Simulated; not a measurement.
# linear Nb chain: one bond drawn out

How fast does the current decay across a gap in a linear Nb chain?

Calculated with an electronic-structure code; DFT revPBE, plane waves, PAW; relaxation of a chain's period, in the first sound run; inputs show where later runs differ.

## Step 1: The starting structure

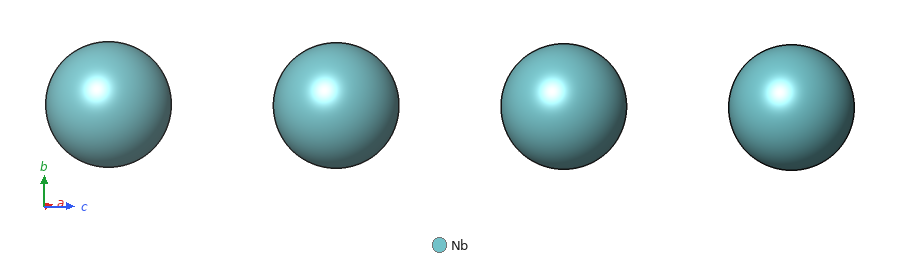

The starting structure, seen from the side, with the c axis across the page (niobium teal). 1×1×3 cells are drawn. Some periodic images of atoms are drawn too.

The cell holds 1 atom: 1 Nb. Its edges and angles: a = 7.500 Å, b = 7.500 Å, c = 3.050 Å, α = 90.0°, β = 90.0°, γ = 90.0°. Vacuum lies along a and b. The structure's axis is c.

## Step 2: Relaxing the period

Band widths follow the bond lengths, so the chain is relaxed first. The atoms and the third cell vector are free; the box across stays fixed as vacuum. Moments are seeded so that a magnetic state can form if it lies lower. A Fermi-Dirac smearing is set since the result may be a metal. The pressure printed is a third of the stress's trace over the whole box, vacuum included; only the stress along the axis is relaxed.

Contents of input.yaml:

```yaml
crystal:
  lattice:
    - [7.5, 0.0, 0.0]
    - [0.0, 7.5, 0.0]
    - [0.0, 0.0, 3.0504]
  atoms:
    - { symbol: Nb, position: [0.5, 0.5, 0.0], spin: 2.0 }
magnetization:
  spin_polarized: true
kpoints:
  mp_grid: { grid: [1, 1, 27] }
scf:
  occupations: { method: fermi_dirac, width: 0.05 }
hamiltonian:
  xc: revpbe
relax:
  cell: { fix: [a, b, alpha, beta, gamma] }
  max_steps: 60
```

Started as:

```bash
> dft run input.yaml --threads 4 --pin off --max-ram 8192MiB --backend cpu --events-out ev --progress --plain --runs-dir out
```

Numbers of over 12 decimals in the logs are rounded to 6 here.

The log of the run:

```text
Engine: dft, x86_64-unknown-linux-gnu
Pseudopotentials: kind: paw
Pseudopotential: Nb, paw, valence charge 13, recommended cutoff 420 eV (normal), Nb.paw
Functional definition: revPBE
  parameter kappa = 1.245
  parameter beta = 0.066725
  exchange = pbe_x(kappa = kappa, mu = beta*pi^2/3)
  correlation = pbe_c(beta = beta)
Crystal: 1 atoms, lattice volume = 171.585 Å³
Basis set: ecut = 420 eV, 3363 PW (Γ), exchange–correlation on 108×108×48 points (8 copies of the dense FFT grid, shifted against one another)
Bands: 12, of which v1, the nominal top of the filled ones, is band 7 counted from 1 (6 counted from 0)
Symmetry: 16 space group operations
Space group: P4/mmm (ITA 123), of the structure as read, at distance tolerance 5.6e-5 Å
Magnetic group: BNS 123.339 (UNI 999), of the structure as read, at distance tolerance 5.6e-5 Å
k-points: 14 of 27
Non-local potential: Nb, projectors of the file, l = 0: 3, l = 1: 2, l = 2: 2, l = 3: 1
PAW form: soft (Blöchl's): semilocal exchange-correlation on the pseudo side does not see the compensation charge
PAW frozen core: Nb, regenerated for the run's functional, and the local potential with it (the file was generated under x = pbe(κ = 0.804, μ = 0.219515), c = pbe(β = 0.066725))
PAW one-centre angular grid: Nb, 590 points (default); XC on 64 Gauss nodes
Initial density: superposition of atomic densities (neutral atoms: chi_scale 0, normalization atom)
Starting moments: Σ|m| = 2 μB on 1 of 1 site
Initial wavefunctions: pseudopotential atomic-orbital guess
Functional: x = revpbe(κ = 1.245, μ = 0.219515), c = pbe(β = 0.066725)
SCF iter   1: F=—  HF=-4551.867460 eV  |F-HF|=—  |Δ(HF+E_count)|=         —  Δρ=1.12e-2 (↑6.89e-3 ↓1.12e-2)  dr2=7.16e-1  dr2_m=3.18e-2  M=2.408 μB ∫|m|=2.408 μB  β_m=0.30  ethr=3.10e-3  ⟨swp⟩=5.2  Hψ=1771  notcnv=0
Mixer restart at iter 1: flushing history
preconditioner: auto → LDOS  [metal: Δε(μ)=0.030 eV  Ē_g=2.942 eV  σ=0.050 eV  W_gap=0.15  n_scr=12 (ndim 8)  ℏωp=6.3 eV  f_vac=0.568  D(μ)=5.01/eV (n_scr^D=30)]
spin=Collinear: LDOS preconditioning applied to the charge; magnetization (m = ρ↑ − ρ↓) channel mixes plain (no charge-response kernel on spin).
SCF iter   2: F=—  HF=-4551.838976 eV  |F-HF|=—  |Δ(HF+E_count)|=   2.85e-2  Δρ=8.68e-3 (↑4.95e-3 ↓8.68e-3)  dr2=3.52e-1  dr2_m=2.78e-2  M=2.523 μB ∫|m|=2.523 μB  β_m=0.64  ethr=3.10e-3  ⟨swp⟩=2.0  Hψ=680  notcnv=0  defer=5
SCF iter   3: F=—  HF=-4551.945942 eV  |F-HF|=—  |Δ(HF+E_count)|=   1.07e-1  Δρ=4.25e-3 (↑4.25e-3 ↓2.86e-3)  dr2=2.36e-2  dr2_m=1.30e-2  M=2.898 μB ∫|m|=2.898 μB  β_m=0.82  ethr=2.71e-3  ⟨swp⟩=2.6  Hψ=601  notcnv=0  defer=5
SCF iter   4: F=—  HF=-4552.196241 eV  |F-HF|=—  |Δ(HF+E_count)|=         —  Δρ=1.08e-2 (↑1.08e-2 ↓1.05e-2)  dr2=6.83e-2  dr2_m=1.58e-1  M=3.959 μB ∫|m|=3.959 μB  β_m=0.82  ethr=1.82e-4  ⟨swp⟩=2.9  Hψ=737  notcnv=0  defer=5
Mixer restart at iter 4: flushing history
SCF iter   5: F=—  HF=-4552.208720 eV  |F-HF|=—  |Δ(HF+E_count)|=   1.25e-2  Δρ=2.80e-3 (↑2.80e-3 ↓2.16e-3)  dr2=1.51e-2  dr2_m=7.73e-3  M=4.032 μB ∫|m|=4.032 μB  β_m=0.91  ethr=1.82e-4  ⟨swp⟩=2.4  Hψ=712  notcnv=0  defer=7
SCF iter   6: F=—  HF=-4552.227501 eV  |F-HF|=—  |Δ(HF+E_count)|=   1.88e-2  Δρ=9.02e-4 (↑9.02e-4 ↓4.46e-4)  dr2=1.27e-3  dr2_m=4.05e-4  M=4.041 μB ∫|m|=4.041 μB  β_m=0.88  ethr=1.16e-4  ⟨swp⟩=2.6  Hψ=718  notcnv=0  defer=11
SCF iter   7: F=—  HF=-4552.228260 eV  |F-HF|=—  |Δ(HF+E_count)|=   7.59e-4  Δρ=2.08e-4 (↑1.49e-4 ↓2.08e-4)  dr2=1.30e-4  dr2_m=3.27e-5  M=4.043 μB ∫|m|=4.043 μB  β_m=0.92  ethr=9.73e-6  ⟨swp⟩=2.0  Hψ=683  notcnv=0  defer=11
SCF iter   8: F=—  HF=-4552.228491 eV  |F-HF|=—  |Δ(HF+E_count)|=   2.31e-4  Δρ=6.85e-5 (↑4.64e-5 ↓6.85e-5)  dr2=1.98e-5  dr2_m=3.15e-6  M=4.044 μB ∫|m|=4.044 μB  β_m=0.94  ethr=1.00e-6  ⟨swp⟩=2.6  Hψ=561  notcnv=0  defer=11
SCF iter   9: F=—  HF=-4552.228523 eV  |F-HF|=—  |Δ(HF+E_count)|=   3.15e-5  Δρ=1.90e-5 (↑1.90e-5 ↓1.00e-5)  dr2=1.19e-6  dr2_m=1.75e-7  M=4.045 μB ∫|m|=4.045 μB  β_m=0.97  ethr=1.53e-7  ⟨swp⟩=2.4  Hψ=513  notcnv=0  defer=11
SCF iter  10: F=—  HF=-4552.228524 eV  |F-HF|=—  |Δ(HF+E_count)|=   1.86e-6  Δρ=8.82e-6 (↑8.82e-6 ↓2.23e-6)  dr2=6.19e-8  dr2_m=3.25e-8  M=4.045 μB ∫|m|=4.045 μB  β_m=0.99  ethr=9.13e-9  ⟨swp⟩=2.6  Hψ=508  notcnv=0  defer=11
SCF iter  11: F=—  HF=-4552.228525 eV  |F-HF|=—  |Δ(HF+E_count)|=   3.30e-7  Δρ=4.25e-6 (↑4.25e-6 ↓5.27e-7)  dr2=1.08e-8  dr2_m=7.99e-9  M=4.045 μB ∫|m|=4.045 μB  β_m=0.99  ethr=4.76e-10  ⟨swp⟩=2.3  Hψ=1103  notcnv=0
SCF iter  12: F=-4552.228525 eV  HF=-4552.228525 eV  |F-HF|=4.30e-9  |Δ(HF+E_count)|=   3.65e-8  Δρ=1.57e-6 (↑1.57e-6 ↓3.16e-7)  dr2=2.13e-9  dr2_m=1.03e-9  M=4.045 μB ∫|m|=4.045 μB  ethr=8.31e-11  ⟨swp⟩=3.6  Hψ=876  notcnv=0
SCF 1 converged in 12 iterations: F = -4552.228525 eV  dr2 = 2.13e-9
  greatest PAW one-centre occupation: 0.998 electrons in one spin orbital (limit 2), on the Nb atom at site 0 (counted from 0), in its partial waves of l = 0
relax step   1: F+E_penalty+E_count = -4552.22852484 eV  Δ(F+E_penalty+E_count) = +0.000e0 eV  max|allowed force component| = 0.000e0 eV/Å  Δτ_max = 0.0000 Å  P = -0.842 GPa  Ω = 171.585 Å³  fix = [a, b, alpha, beta, gamma]  reactions: a -0.209, b -0.209 GPa  (12 SCF iters, dr2 threshold 1.00e-7 eV, accepted)
Crystal: 1 atoms, lattice volume = 165.545 Å³
Basis set: ecut = 420 eV, 3265 PW (Γ), exchange–correlation on 108×108×48 points (8 copies of the dense FFT grid, shifted against one another)
Initial density: handed on by an earlier stage of this run
Starting moments: Σ|m| = 2 μB on 1 of 1 site; this step starts from the density that it was given
Initial wavefunctions: those handed on with the density
iter 1 solved again at ethr=1.27e-5 eV; its pass at ethr=3.10e-3 eV (dr2=1.65e-3 eV) is discarded
SCF iter   1: F=—  HF=-4552.288137 eV  |F-HF|=—  |Δ(HF+E_count)|=         —  Δρ=1.12e-3 (↑1.12e-3 ↓8.51e-4)  dr2=2.05e-3  dr2_m=1.11e-3  M=4.029 μB ∫|m|=4.029 μB  β_m=0.65  ethr=1.27e-5  ⟨swp⟩=2.7  Hψ=2577  notcnv=0
preconditioner: auto → LDOS  [metal: Δε(μ)=0.030 eV  Ē_g=3.612 eV  σ=0.050 eV  W_gap=0.15  n_scr=8 (ndim 8)  ℏωp=6.5 eV  f_vac=0.594  D(μ)=3.35/eV (n_scr^D=20)]
spin=Collinear: LDOS preconditioning applied to the charge; magnetization (m = ρ↑ − ρ↓) channel mixes plain (no charge-response kernel on spin).
SCF iter   2: F=—  HF=-4552.292033 eV  |F-HF|=—  |Δ(HF+E_count)|=   3.90e-3  Δρ=6.21e-4 (↑6.21e-4 ↓3.63e-4)  dr2=6.82e-4  dr2_m=2.62e-4  M=4.037 μB ∫|m|=4.037 μB  β_m=0.65  ethr=1.27e-5  ⟨swp⟩=2.8  Hψ=600  notcnv=0
[...]
relax step   4: F+E_penalty+E_count = -4552.70777405 eV  Δ(F+E_penalty+E_count) = -2.633e-1 eV  max|allowed force component| = 0.000e0 eV/Å  Δτ_max = 0.0000 Å  P = -1.872 GPa  Ω = 148.839 Å³  energy of the carried Pulay correction = +5.753e-4 eV  fix = [a, b, alpha, beta, gamma]  reactions: a -0.279, b -0.279 GPa  (8 SCF iters, dr2 threshold 1.00e-7 eV, accepted)
[...]
relax step   5: F+E_penalty+E_count = -4552.92929862 eV  Δ(F+E_penalty+E_count) = -2.215e-1 eV  max|allowed force component| = 0.000e0 eV/Å  Δτ_max = 0.0000 Å  P = -1.318 GPa  Ω = 140.475 Å³  energy of the carried Pulay correction = +8.013e-4 eV  fix = [a, b, alpha, beta, gamma]  reactions: a -0.304, b -0.304 GPa  (9 SCF iters, dr2 threshold 1.00e-7 eV, accepted)
[...]
relax step   6: F+E_penalty+E_count = -4553.02926354 eV  Δ(F+E_penalty+E_count) = -9.996e-2 eV  max|allowed force component| = 0.000e0 eV/Å  Δτ_max = 0.0000 Å  P = -0.413 GPa  Ω = 132.110 Å³  energy of the carried Pulay correction = +1.036e-3 eV  fix = [a, b, alpha, beta, gamma]  reactions: a -0.341, b -0.341 GPa  (33 SCF iters, dr2 threshold 1.00e-7 eV, accepted)
[...]
relax step   7: F+E_penalty+E_count = -4553.03099932 eV  Δ(F+E_penalty+E_count) = -1.736e-3 eV  max|allowed force component| = 0.000e0 eV/Å  Δτ_max = 0.0000 Å  P = -0.174 GPa  Ω = 130.443 Å³  energy of the carried Pulay correction = +1.085e-3 eV  fix = [a, b, alpha, beta, gamma]  reactions: a -0.342, b -0.342 GPa  (12 SCF iters, dr2 threshold 1.00e-7 eV, accepted)
[...]
relax step   8: F+E_penalty+E_count = -4553.03121848 eV  Δ(F+E_penalty+E_count) = -2.192e-4 eV  max|allowed force component| = 0.000e0 eV/Å  Δτ_max = 0.0000 Å  P = -0.213 GPa  Ω = 130.796 Å³  energy of the carried Pulay correction = +1.074e-3 eV  fix = [a, b, alpha, beta, gamma]  reactions: a -0.342, b -0.342 GPa  (12 SCF iters, dr2 threshold 6.52e-8 eV, accepted)
Basis set: ecut = 420 eV, 2527 PW (Γ), exchange–correlation on 108×108×32 points (8 copies of the dense FFT grid, shifted against one another)
Initial wavefunctions: pseudopotential atomic-orbital guess (no wavefunctions were taken with the density)
iter 1 solved again at ethr=1.70e-7 eV; its pass at ethr=3.10e-3 eV (dr2=2.20e-5 eV) is discarded
SCF iter   1: F=—  HF=-4553.030779 eV  |F-HF|=—  |Δ(HF+E_count)|=         —  Δρ=5.08e-5 (↑5.08e-5 ↓5.08e-5)  dr2=1.72e-6  dr2_m=5.61e-12  M=-0.000 μB ∫|m|=0.000 μB  β_m=0.65  ethr=1.70e-7  ⟨swp⟩=4.0  Hψ=3154  notcnv=0
preconditioner: auto → LDOS  [metal: Δε(μ)=0.043 eV  Ē_g=4.599 eV  σ=0.050 eV  W_gap=0.21  n_scr=8 (ndim 8)  ℏωp=7.3 eV  f_vac=0.590  D(μ)=2.49/eV (n_scr^D=12)]
spin=Collinear: LDOS preconditioning applied to the charge; magnetization (m = ρ↑ − ρ↓) channel mixes plain (no charge-response kernel on spin).
SCF iter   2: F=—  HF=-4553.030783 eV  |F-HF|=—  |Δ(HF+E_count)|=   4.03e-6  Δρ=1.89e-5 (↑1.89e-5 ↓1.89e-5)  dr2=3.38e-7  dr2_m=5.39e-12  M=-0.000 μB ∫|m|=0.000 μB  β_m=0.61  ethr=1.32e-8  ⟨swp⟩=2.3  Hψ=480  notcnv=0
SCF iter   3: F=—  HF=-4553.030783 eV  |F-HF|=—  |Δ(HF+E_count)|=   5.11e-7  Δρ=3.53e-6 (↑3.53e-6 ↓3.52e-6)  dr2=2.28e-8  dr2_m=2.25e-12  M=-0.000 μB ∫|m|=0.000 μB  β_m=0.67  ethr=2.60e-9  ⟨swp⟩=2.4  Hψ=514  notcnv=0
SCF iter   4: F=—  HF=-4553.030784 eV  |F-HF|=—  |Δ(HF+E_count)|=   9.53e-8  Δρ=1.48e-6 (↑1.47e-6 ↓1.48e-6)  dr2=6.18e-9  dr2_m=1.59e-12  M=-0.000 μB ∫|m|=0.000 μB  β_m=0.76  ethr=1.75e-10  ⟨swp⟩=3.0  Hψ=526  notcnv=0
SCF iter   5: F=—  HF=-4553.030784 eV  |F-HF|=—  |Δ(HF+E_count)|=   5.54e-9  Δρ=7.26e-7 (↑7.17e-7 ↓7.26e-7)  dr2=1.90e-9  dr2_m=8.39e-13  M=-0.000 μB ∫|m|=0.000 μB  β_m=0.77  ethr=4.75e-11  ⟨swp⟩=1.9  Hψ=390  notcnv=0
SCF iter   6: F=—  HF=-4553.030784 eV  |F-HF|=—  |Δ(HF+E_count)|=  9.28e-10  Δρ=2.15e-7 (↑2.13e-7 ↓2.15e-7)  dr2=6.43e-11  dr2_m=5.05e-13  M=-0.000 μB ∫|m|=0.000 μB  β_m=0.76  ethr=1.46e-11  ⟨swp⟩=2.0  Hψ=406  notcnv=0
SCF iter   7: F=—  HF=-4553.030784 eV  |F-HF|=—  |Δ(HF+E_count)|=   6.23e-8  Δρ=4.80e-8 (↑4.16e-8 ↓4.80e-8)  dr2=5.66e-12  dr2_m=3.42e-13  M=-0.000 μB ∫|m|=0.000 μB  β_m=0.88  ethr=1.00e-12  ⟨swp⟩=2.1  Hψ=416  notcnv=0
SCF iter   8: F=-4553.030784 eV  HF=-4553.030784 eV  |F-HF|=9.09e-13  |Δ(HF+E_count)|=  2.27e-11  Δρ=2.03e-8 (↑1.88e-8 ↓2.03e-8)  dr2=1.11e-12  dr2_m=1.32e-13  M=-0.000 μB ∫|m|=0.000 μB  ethr=1.00e-12  ⟨swp⟩=4.1  Hψ=1235  notcnv=0
the starting moments were not kept: the SCF closed with an absolute magnetisation of 7.5e-6 μB, where they sum to 2 μB in size (1 site). That is at most 0.1 of that sum.
SCF 9 converged in 8 iterations: F = -4553.030784 eV  dr2 = 1.11e-12
relax step   9: F+E_penalty+E_count = -4553.03078352 eV  Δ(F+E_penalty+E_count) = +4.350e-4 eV  max|allowed force component| = 0.000e0 eV/Å  Δτ_max = 0.0000 Å  P = -0.215 GPa  Ω = 130.796 Å³  fix = [a, b, alpha, beta, gamma]  reactions: a -0.342, b -0.342 GPa  stress off target by 4.07e-2 GPa on what of the cell is left free  SCF on the basis re-selected at this cell (its energy is not comparable with the rows above)  (8 SCF iters)
basis re-selected at this cell: Δ(F+E_penalty+E_count) = +4.350e-4 eV, ΔP = -0.002 GPa vs the last step (what re-selecting the basis moved, of the pressure what is left beyond the Pulay correction that the steps carried, after the strain that the cell walked since its last selection, with what the two solves' SCF thresholds leave and, on support functions, any second-order correction that the steps lacked; it is no measure of the basis error at this ecutwfc). The dense FFT grid was sized anew with the basis: this SCF ran on 54×54×16 points, the steps before it on 54×54×24, so part of this shift can come from that change (see relax.cell in the input reference). [rest of the remark cut]
SCF converged after 8 iterations
Magnetization: -0.0000 μB (6.5000 up, 6.5000 down)
Absolute magnetization: 0.0000 μB (∫|ρ↑−ρ↓|, with the PAW one-centre terms)
Spin contamination: 0.0000 ħ² per cell (⟨S²⟩ above its minimum at these occupations)
Per-site moments (μB) at R_I (Å): [(-3.9205481686895714e-6, 0.959167)]
Free energy (F): -4553.030784 eV
Harris-Foulkes:  -4553.030784 eV  (|F-HF|=9.09e-13)
Internal energy: -4553.010730 eV  (E = F + TS)
E sigma→0 (E₀):  -4553.020757 eV
Entropy (-TS):   -0.020054 eV (-20.054 meV/atom)
Fermi energy:    -0.923460 eV
--- Per-component energies (eV) ---
  E_band       = -313.025948
  E_kinetic    = 394.020478
  E_local      = -2590.189547  (includes V_loc(G=0)·N_el)
  E_nonlocal   = 124.612946
  E_hartree    = 1037.695930
  E_xc         = -172.106061
  E_vxc        = -207.886074  (∫ρ·V_xc dr)
  E_paw        = -3079.698382  (= ΣΔE_a)
  E_vpaw       = -108.975592  (= ΣTr[D̂ρ^β])
  E_aug_tail   = 0.000007  (compensation charges beyond the density's cutoff)
  E_ewald      = -267.284208
  E_core_change = -0.061892  (= ΣΔE_core)
  E_smearing   = -0.020054  (= −TS)
  E_closure    = -0.000000  (closes the sum)
  Σ components = -4553.030784   (vs F -4553.030784, Δ=0.00e0)
--- Forces (eV/Å), atoms counted from 1 ---
  atom   1  Nb     0.00000000     0.00000000     0.00000000
  max |Σ_I F_I| component: 1.01e-28 eV/Å
--- Stress (GPa, compression-positive) ---
       -0.342313       0.000000       0.000000
        0.000000      -0.342313       0.000000
        0.000000       0.000000       0.040721
  P = ⅓ Tr σ = -0.2146 GPa (-2.146 kbar)
--- Relaxed structure (8 steps of the walk, 8 accepted, 1 SCFs on fresh bases) ---
  F+E_penalty+E_count = -4553.03078352 eV   max|allowed force component| = 0.000e0 eV/Å   (the final SCF, on the basis selected at the relaxed cell)
  cell:  # Å, volume = 130.7956 Å³
    - [7.5, 0.0, 0.0]
    - [0.0, 7.5, 0.0]
    - [0.0, 0.0, 2.325254]
  atoms:
    - { symbol: Nb, position: [0.5, 0.5, 0.0] }
```

Wall time 7.1 s (4 threads of Intel Xeon 6975P-C (Granite Rapids), shared host); peak memory 0.51 GiB.

The steps of the relaxation:

```csv
step,energy less that of the first step (eV),largest force component (eV/Å),pressure (GPa),volume (Å³)
1,0.0000,0.0000,-0.84,171.58
2,-0.0640,0.0000,-0.55,165.55
3,-0.2159,0.0000,-1.67,157.20
4,-0.4792,0.0000,-1.87,148.84
5,-0.7008,0.0000,-1.32,140.47
6,-0.8007,0.0000,-0.41,132.11
7,-0.8025,0.0000,-0.17,130.44
8,-0.8027,0.0000,-0.21,130.80
9*,-0.8023,0.0000,-0.21,130.80
```

Relaxation steps marked * repeat the geometry before them on a plane-wave basis chosen anew for their cell, so energy and pressure can jump there.

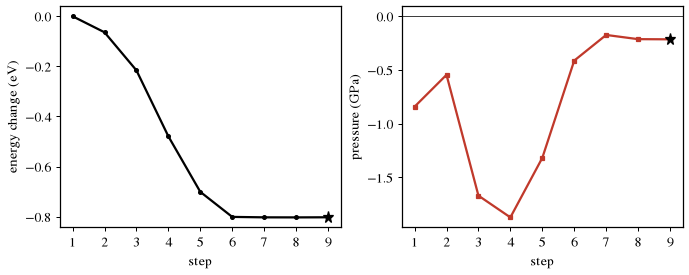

Energy and pressure along the relaxation. Stars mark steps on a basis chosen anew.

| cell as run | before | after | change |
| --- | --- | --- | --- |
| c (Å) | 3.050 | 2.325 | -23.8 % |

The relaxed structure:

```xyz
1
Lattice="7.5000 0.0000 0.0000 0.0000 7.5000 0.0000 0.0000 0.0000 2.3253" Properties=species:S:1:pos:R:3
Nb    3.7500    3.7500    0.0000
```

Numbers from this step:

```
energy at zero smearing    : -4553.0208 eV
cell length along the wire : 2.325 Å
```

The cell's length comes to 2.325 Å with no moment. That is -24 % against the start, more than a small adjustment.

The cell shrank by 23.8 % in its periodic edges.

(Continued in part 2 of 4.)

[Logs are printed without paths, hosts, clocks, repeated set-up lines and the standing remarks that a program may print on its own settings, such as how far it seeks lower states.]

[Hosts, paths, dates, database ids (printed as entryN), source tags and the programs' standing remarks are cut or masked in the printed files.]
